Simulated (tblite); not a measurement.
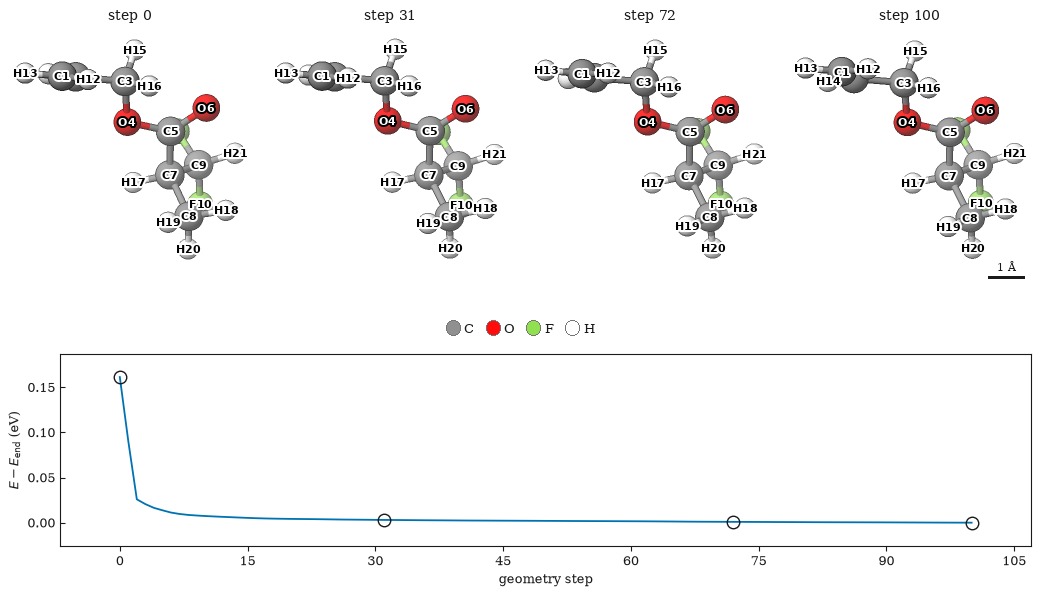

Frames of a relaxation of C7H10F2O2, marked on the history of the run. Style: ball-and-stick. Shown from a free direction.

Computed with GFN2-xTB geometry optimisation, gas phase (tblite). 

### What happens along the run?

After 100 geometry steps the energy has fallen by 0.161 eV. An H atom moves most after the best rigid fit: 0.30 Å. Largest moves by element: H 0.30 Å, C 0.13 Å, O 0.11 Å, F 0.07 Å. Among the contacts that change: C–C 1.355 → 1.319 Å, C–O 1.233 → 1.202 Å, C–C 1.495 → 1.525 Å, C–O 1.349 → 1.324 Å. Bond angles that change, for instance: C–C–H 118.0° → 121.5°, C–C–H 117.2° → 114.7°, C–C–H 115.1° → 112.7°. Cost: 0.81 s on 1 thread of Arm Neoverse V1, with other jobs on the host. From step 0 to 31: an H atom moves most (0.07 Å), energy −0.158 eV. From step 31 to 72: an H atom moves most (0.14 Å), energy −0.002 eV. From step 72 to 100: an H atom moves most (0.12 Å), energy −0.001 eV.
